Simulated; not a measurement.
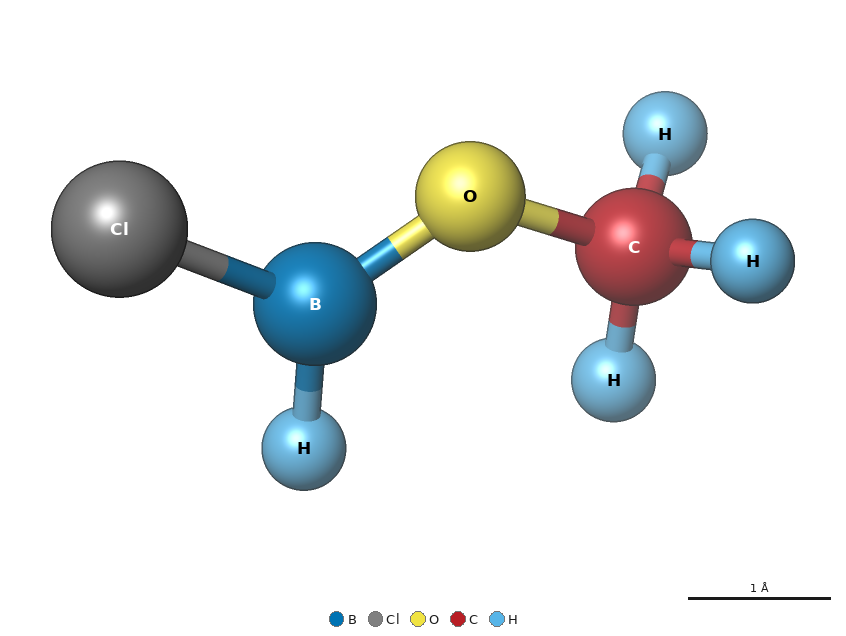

Depth is shown by fading: the farther an atom, the more it takes the colour of the background. The geometry was computed by an optimisation with PBE0-D4/def2-TZVP. Masses are those of the most abundant isotopes; constants are for the rigid equilibrium geometry.

> Classify the rotor and give the rotational constants (GHz).

An asymmetric top (Cs): A = 44.2, B = 2.51, C = 2.42 GHz. Ray's parameter κ is −1.00, close to the prolate limit.

Run time: the PBE0-D4/def2-TZVP run behind this (8 atoms in its input) took 67 s of wall time on 2 threads of Arm Neoverse V1. The host was shared with other jobs. The program was a development build.
